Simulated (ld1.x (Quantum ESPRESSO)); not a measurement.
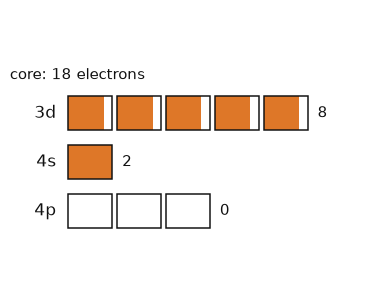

The valence shells of the reference configuration: a box for each of the 2l + 1 orbitals, shaded by the share of the shell that is filled, with the electron count at the right.

## Run report: Ni, pseudopotential generation (part 1 of 2)

System: nickel (Ni, Z = 28), core [Ar], reference valence 3d8 4s2 4p0, valence charge 10.
Method: PAW potential, PBEsol, scalar-relativistic, made with ld1.x (Quantum ESPRESSO) 7.5.

### Input
```
 &input
   title='Ni', zed=28., rel=1, dft='PBESOL', iswitch=3,
   config='[Ar] 3d8 4s2 4p0 4f-2',
   nld=4, rlderiv=2.75, eminld=-3.0, emaxld=5.0, deld=0.02
 /
 &inputp
   pseudotype=3, lpaw=.true., tm=.true., lloc=-1, rcloc=1.10,
   nlcc=.true., new_core_ps=.true.,
   which_augfun='GAUSS', rmatch_augfun=1.10,
   file_pseudopw='Ni.UPF', file_wfcaegen='ae.wfc', file_wfcncgen='nc.wfc', file_beta='beta', file_chi='chi', file_wfcusgen='us.wfc'
 /
7
4S  1  0   2.00   0.00  2.10  2.50  0.0
4S  1  0   0.00   2.65  2.10  2.50  0.0
4P  2  1   0.00   0.00  2.20  2.55  0.0
4P  2  1   0.00   2.90  2.20  2.55  0.0
3D  3  2   8.00   0.00  1.25  1.30  0.0
3D  3  2   0.00   2.25  1.25  1.30  0.0
4F  4  3  -2.00  -0.10  1.65  1.95  0.0
 &test
   configts(1)='3d8 4s2 4p0'
 /
```

### Input of the test run
```
 &input
   title='Ni', zed=28., rel=1, dft='PBESOL', iswitch=2,
   config='[Ar] 3d8 4s2 4p0 4f-2'
 /
 &test
   file_pseudo='Ni.UPF', nconf=8,
   configts(1)='3d8 4s2 4p0',
   configts(2)='3d8 4s1 4p0',
   configts(3)='3d8 4s0 4p0',
   configts(4)='3d7 4s0 4p0',
   configts(5)='3d9 4s0 4p0',
   configts(6)='3d8 4s1 4p1',
   configts(7)='3d7 4s2 4p0',
   configts(8)='3d8.5 4s1.5 4p0'
 /
```

Launched with:
```bash
ld1.x < Ni.in > Ni.out
```

### Output
```
     Program LD1 v.7.5

     !!!!!!!!!!!!!!!!!!! WARNING !!!!!!!!!!!!!!!!!!!!!!!
     Message from routine ld1_readin:
     US requires at least two energies per channel 4F
     !!!!!!!!!!!!!!!!!!!!!!!!!!!!!!!!!!!!!!!!!!!!!!!!!!!
     --------------------------- All-electron run ----------------------------

     Ni
     scalar relativistic calculation

     atomic number is 28.00
     dft =PBESOL   lsd =0 sic =0 latt =0  beta=0.20 tr2=1.0E-14
     Exchange-correlation= PBESOL
                           (   1   4  10   8   0   0   0)
     mesh =1195 r(mesh) =  98.77016 a.u. xmin = -7.00 dx = 0.01250
     1 Ry =  13.60569312 eV, c = 137.03599908

     n l     nl                  e(Ry)          e(Ha)          e(eV)
     1 0     1S 1( 2.00)      -603.0081      -301.5041     -8204.3437
     2 0     2S 1( 2.00)       -72.0919       -36.0459      -980.8602
     2 1     2P 1( 6.00)       -62.0452       -31.0226      -844.1684
     3 0     3S 1( 2.00)        -8.1420        -4.0710      -110.7772
     3 1     3P 1( 6.00)        -5.2371        -2.6186       -71.2545
     3 2     3D 1( 8.00)        -0.6542        -0.3271        -8.9004
     4 0     4S 1( 2.00)        -0.4162        -0.2081        -5.6621
     4 1     4P 1( 0.00)        -0.0876        -0.0438        -1.1922

     final scf error:  5.1E-15 reached in  39 iterations

     Etot =   -3038.473244 Ry,   -1519.236622 Ha,  -41340.534517 eV

     Ekin =    3080.334450 Ry,    1540.167225 Ha,   41910.085242 eV
     Encl =   -7295.645835 Ry,   -3647.822917 Ha,  -99262.318363 eV
     Eh   =    1300.641018 Ry,     650.320509 Ha,   17696.122551 eV
     Exc  =    -123.802877 Ry,     -61.901438 Ha,   -1684.423945 eV

     normalization and overlap integrals

     s(1S/1S) =  1.000000  <r> =   0.0541  <r2> =    0.0039  r(max) =   0.0353
     s(2S/2S) =  1.000000  <r> =   0.2451  <r2> =    0.0709  r(max) =   0.2055
     s(2P/2P) =  1.000000  <r> =   0.2154  <r2> =    0.0570  r(max) =   0.1641
     s(3S/3S) =  1.000000  <r> =   0.7406  <r2> =    0.6339  r(max) =   0.6410
     s(3P/3P) =  1.000000  <r> =   0.7790  <r2> =    0.7171  r(max) =   0.6491
     s(3D/3D) =  1.000000  <r> =   1.0113  <r2> =    1.3894  r(max) =   0.6252
     s(4S/4S) =  1.000000  <r> =   2.7945  <r2> =    9.1358  r(max) =   2.2374
     s(4P/4P) =  1.000000  <r> =   4.3319  <r2> =   22.9842  r(max) =   3.1355

     ------------------------ End of All-electron run ------------------------

     --------------------- Generating PAW atomic setup --------------------

      Generating local potential from pseudized AE potential:
      Matching radius rcloc =   1.1000

      Local pseudo, rcloc= 1.097 Estimated cut-off energy=    20.67 Ry

      Computing core charge for nlcc:

       r > 0.39 : true rho core
      Core charge pseudized with two Bessel functions
      Integrated core pseudo-charge :  12.73
      Wfc-us  4S rcutus= 2.504  Estimated cut-off energy=     7.31 Ry
      Wfc-us  4S rcutus= 2.504  Estimated cut-off energy=    15.89 Ry
      Wfc-us  4P rcutus= 2.567  Estimated cut-off energy=    11.05 Ry
      Wfc-us  4P rcutus= 2.567  Estimated cut-off energy=    20.62 Ry
      Wfc-us  3D rcutus= 1.307  Estimated cut-off energy=    67.77 Ry
      Wfc-us  3D rcutus= 1.307  Estimated cut-off energy=   117.31 Ry
      Wfc-us  4F rcutus= 1.950  Estimated cut-off energy=    36.20 Ry

     Required augmentation: GAUSS   radius:    1.100000
     Message from routine us2paw:
     GAUSS augmentation functions are ususally harder than BESSEL; use BESSEL instead unless you have discontinuity in local potential

     Estimated PAW energy = -182.573894 Ryd

     The PAW screened D coefficients
     1.60432     1.63458     0.00000     0.00000     0.00000     0.00000
     0.00000
     1.63458     1.86963     0.00000     0.00000     0.00000     0.00000
     0.00000
     0.00000     0.00000     0.17107     0.36840     0.00000     0.00000
     0.00000
     0.00000     0.00000     0.36840     0.89525     0.00000     0.00000
     0.00000
     0.00000     0.00000     0.00000     0.00000    -1.72985    -1.12205
     0.00000
     0.00000     0.00000     0.00000     0.00000    -1.12205    -2.03879
     0.00000
     0.00000     0.00000     0.00000     0.00000     0.00000     0.00000
    -0.00277

     The PAW descreened D coefficients (US)
    -2.03688    -1.45825     0.00000     0.00000     0.00000     0.00000
     0.00000
    -1.45825    -0.67461     0.00000     0.00000     0.00000     0.00000
     0.00000
     0.00000     0.00000    -0.32594    -0.62917     0.00000     0.00000
     0.00000
     0.00000     0.00000    -0.62917    -1.24720     0.00000     0.00000
     0.00000
     0.00000     0.00000     0.00000     0.00000     4.95670     1.76328
     0.00000
     0.00000     0.00000     0.00000     0.00000     1.76328    -1.60902
     0.00000
     0.00000     0.00000     0.00000     0.00000     0.00000     0.00000
    -0.05881

     ------------------- End of pseudopotential generation -------------------

     --------------------------- All-electron run ----------------------------

     Ni
     scalar relativistic calculation

     atomic number is 28.00
     dft = SLA  PW   PSX  PSC   lsd =0 sic =0 latt =0  beta=0.20 tr2=1.0E-14
     Exchange-correlation=  SLA  PW   PSX  PSC
                           (   1   4  10   8   0   0   0)
     mesh =1195 r(mesh) =  98.77016 a.u. xmin = -7.00 dx = 0.01250
     1 Ry =  13.60569312 eV, c = 137.03599908

     n l     nl                  e(Ry)          e(Ha)          e(eV)
     1 0     1S 1( 2.00)      -603.0081      -301.5041     -8204.3437
     2 0     2S 1( 2.00)       -72.0919       -36.0459      -980.8602
     2 1     2P 1( 6.00)       -62.0452       -31.0226      -844.1684
     3 0     3S 1( 2.00)        -8.1420        -4.0710      -110.7772
     3 1     3P 1( 6.00)        -5.2371        -2.6186       -71.2545
     3 2     3D 1( 8.00)        -0.6542        -0.3271        -8.9004
     4 0     4S 1( 2.00)        -0.4162        -0.2081        -5.6621
     4 1     4P 1( 0.00)        -0.0876        -0.0438        -1.1922

     final scf error:  5.1E-15 reached in  39 iterations

     Etot =   -3038.473244 Ry,   -1519.236622 Ha,  -41340.534517 eV

     Ekin =    3080.334450 Ry,    1540.167225 Ha,   41910.085242 eV
     Encl =   -7295.645835 Ry,   -3647.822917 Ha,  -99262.318363 eV
     Eh   =    1300.641018 Ry,     650.320509 Ha,   17696.122551 eV
     Exc  =    -123.802877 Ry,     -61.901438 Ha,   -1684.423945 eV

     normalization and overlap integrals

     s(1S/1S) =  1.000000  <r> =   0.0541  <r2> =    0.0039  r(max) =   0.0353
     s(2S/2S) =  1.000000  <r> =   0.2451  <r2> =    0.0709  r(max) =   0.2055
     s(2P/2P) =  1.000000  <r> =   0.2154  <r2> =    0.0570  r(max) =   0.1641
     s(3S/3S) =  1.000000  <r> =   0.7406  <r2> =    0.6339  r(max) =   0.6410
     s(3P/3P) =  1.000000  <r> =   0.7790  <r2> =    0.7171  r(max) =   0.6491
     s(3D/3D) =  1.000000  <r> =   1.0113  <r2> =    1.3894  r(max) =   0.6252
     s(4S/4S) =  1.000000  <r> =   2.7945  <r2> =    9.1358  r(max) =   2.2374
     s(4P/4P) =  1.000000  <r> =   4.3319  <r2> =   22.9842  r(max) =   3.1355

     ------------------------ End of All-electron run ------------------------

     Computing logarithmic derivative in   2.74990
     Computing logarithmic derivative in   2.74990
     Computing the partial wave expansion
     R is outside the sphere for l=    0 j= 0.00
     R is outside the sphere for l=    0 j= 0.00
     R is outside the sphere for l=    1 j= 0.00
     R is outside the sphere for l=    1 j= 0.00
     R is outside the sphere for l=    2 j= 0.00
     R is outside the sphere for l=    2 j= 0.00
     R is outside the sphere for l=    3 j= 0.00

     ---------------------- Testing the pseudopotential ----------------------

     Ni
     scalar relativistic calculation

     atomic number is 28.00   valence charge is 10.00
     dft = SLA  PW   PSX  PSC   lsd =0 sic =0 latt =0  beta=0.20 tr2=1.0E-14
     mesh =1195 r(mesh) =  98.77016 xmin = -7.00 dx = 0.01250

     n l     nl             e AE (Ry)        e PS (Ry)    De AE-PS (Ry)
     3 2     3D   1( 8.00)       -0.65417       -0.65418        0.00001
     1 0     4S   1( 2.00)       -0.41616       -0.41616        0.00000
     2 1     4P   1( 0.00)       -0.08762       -0.08762        0.00000

     eps = 4.4E-15  iter =  4

     Etot =   -3038.473244 Ry,   -1519.236622 Ha,  -41340.534517 eV
     Etotps =  -182.573925 Ry,     -91.286963 Ha,   -2484.044800 eV

     Ekin =     148.750788 Ry,      74.375394 Ha,    2023.857577 eV
     Encl =    -282.008169 Ry,    -141.004085 Ha,   -3836.916608 eV
     Ehrt =      74.486316 Ry,      37.243158 Ha,    1013.437954 eV
     Ecxc =    -123.802860 Ry,     -61.901430 Ha,   -1684.423722 eV
     (Ecc =     -37.153738 Ry,     -18.576869 Ha,    -505.502352 eV)

     ---------------------- End of pseudopotential test ----------------------
```

### Output of the test run (extracts)
```
     ---------------------- Testing the pseudopotential ----------------------

     Ni
     scalar relativistic calculation

     atomic number is 28.00   valence charge is 10.00
     dft =SLA  PW   PSX  PSC   lsd =0 sic =0 latt =0  beta=0.20 tr2=1.0E-14
     mesh =1195 r(mesh) =  98.77016 xmin = -7.00 dx = 0.01250

     n l     nl             e AE (Ry)        e PS (Ry)    De AE-PS (Ry)
     3 2     3D   1( 8.00)       -0.65417       -0.65418        0.00001
     1 0     4S   1( 2.00)       -0.41616       -0.41616        0.00000
     2 1     4P   1( 0.00)       -0.08762       -0.08762        0.00000

     eps = 4.5E-15  iter =  4

     Etot =   -3038.473244 Ry,   -1519.236622 Ha,  -41340.534517 eV
     Etotps =  -182.573925 Ry,     -91.286963 Ha,   -2484.044800 eV

     Ekin =     148.750788 Ry,      74.375394 Ha,    2023.857577 eV
     Encl =    -282.008169 Ry,    -141.004085 Ha,   -3836.916608 eV
     Ehrt =      74.486316 Ry,      37.243158 Ha,    1013.437954 eV
     Ecxc =    -123.802860 Ry,     -61.901430 Ha,   -1684.423722 eV
     (Ecc =     -37.153738 Ry,     -18.576869 Ha,    -505.502352 eV)

     ---------------------- End of pseudopotential test ----------------------

     ---------------------- Testing the pseudopotential ----------------------

     Ni
     scalar relativistic calculation

     atomic number is 28.00   valence charge is 10.00
     dft =SLA  PW   PSX  PSC   lsd =0 sic =0 latt =0  beta=0.20 tr2=1.0E-14
     mesh =1195 r(mesh) =  98.77016 xmin = -7.00 dx = 0.01250

     n l     nl             e AE (Ry)        e PS (Ry)    De AE-PS (Ry)
     3 2     3D   1( 8.00)       -1.31961       -1.31903       -0.00058
     1 0     4S   1( 1.00)       -0.96845       -0.96772       -0.00072
     2 1     4P   1( 0.00)       -0.55314       -0.55304       -0.00010

     eps = 5.2E-16  iter = 11

     Etot =   -3037.787020 Ry,   -1518.893510 Ha,  -41331.197968 eV
     Etotps =  -181.887852 Ry,     -90.943926 Ha,   -2474.710293 eV
     dEtot_ae =       0.686224 Ry
     dEtot_ps =       0.686074 Ry,   Delta E=       0.000150 Ry

     Ekin =     148.251511 Ry,      74.125755 Ha,    2017.064560 eV
     Encl =    -274.934004 Ry,    -137.467002 Ha,   -3740.667683 eV
     Ehrt =      68.207503 Ry,      34.103751 Ha,     928.010352 eV
     Ecxc =    -123.412862 Ry,     -61.706431 Ha,   -1679.117522 eV
     (Ecc =     -37.153738 Ry,     -18.576869 Ha,    -505.502352 eV)

     ---------------------- End of pseudopotential test ----------------------

     ---------------------- Testing the pseudopotential ----------------------

     Ni
     scalar relativistic calculation

     atomic number is 28.00   valence charge is 10.00
     dft =SLA  PW   PSX  PSC   lsd =0 sic =0 latt =0  beta=0.20 tr2=1.0E-14
     mesh =1195 r(mesh) =  98.77016 xmin = -7.00 dx = 0.01250

     n l     nl             e AE (Ry)        e PS (Ry)    De AE-PS (Ry)
     3 2     3D   1( 8.00)       -2.08291       -2.08272       -0.00019
     1 0     4S   1( 0.00)       -1.57641       -1.57077       -0.00564  !
     2 1     4P   1( 0.00)       -1.08772       -1.08560       -0.00213

     eps = 6.2E-15  iter =  9

     Etot =   -3036.518386 Ry,   -1518.259193 Ha,  -41313.937317 eV
     Etotps =  -180.621650 Ry,     -90.310825 Ha,   -2457.482740 eV
     dEtot_ae =       1.954858 Ry
     dEtot_ps =       1.952275 Ry,   Delta E=       0.002583 Ry

     Ekin =     146.893438 Ry,      73.446719 Ha,    1998.587039 eV
     Encl =    -266.178006 Ry,    -133.089003 Ha,   -3621.536271 eV
     Ehrt =      61.665102 Ry,      30.832551 Ha,     838.996461 eV
     Ecxc =    -123.002184 Ry,     -61.501092 Ha,   -1673.529970 eV
     (Ecc =     -37.153738 Ry,     -18.576869 Ha,    -505.502352 eV)

     ---------------------- End of pseudopotential test ----------------------

     ---------------------- Testing the pseudopotential ----------------------

     Ni
     scalar relativistic calculation

     atomic number is 28.00   valence charge is 10.00
     dft =SLA  PW   PSX  PSC   lsd =0 sic =0 latt =0  beta=0.20 tr2=1.0E-14
     mesh =1195 r(mesh) =  98.77016 xmin = -7.00 dx = 0.01250

     n l     nl             e AE (Ry)        e PS (Ry)    De AE-PS (Ry)
     3 2     3D   1( 7.00)       -3.45662       -3.49750        0.04089  !
     1 0     4S   1( 0.00)       -2.43992       -2.44311        0.00319
     2 1     4P   1( 0.00)       -1.84973       -1.85356        0.00383

     eps = 3.4E-17  iter =  9

     Etot =   -3033.766837 Ry,   -1516.883419 Ha,  -41276.500594 eV
     Etotps =  -177.852883 Ry,     -88.926441 Ha,   -2419.811746 eV
     dEtot_ae =       4.706407 Ry
     dEtot_ps =       4.721042 Ry,   Delta E=      -0.014636 Ry

     Ekin =     141.089084 Ry,      70.544542 Ha,    1919.614782 eV
     Encl =    -248.202831 Ry,    -124.101415 Ha,   -3376.971546 eV
     Ehrt =      50.834338 Ry,      25.417169 Ha,     691.636407 eV
     Ecxc =    -121.573475 Ry,     -60.786737 Ha,   -1654.091390 eV
     (Ecc =     -37.153738 Ry,     -18.576869 Ha,    -505.502352 eV)

     ---------------------- End of pseudopotential test ----------------------
```

(Continued in part 2.) Outcome of the run: generated, but the overlap operator is not positive, so unusable.

Time and hardware: the calculation behind this took 2.2 s on one thread (processor not recorded).
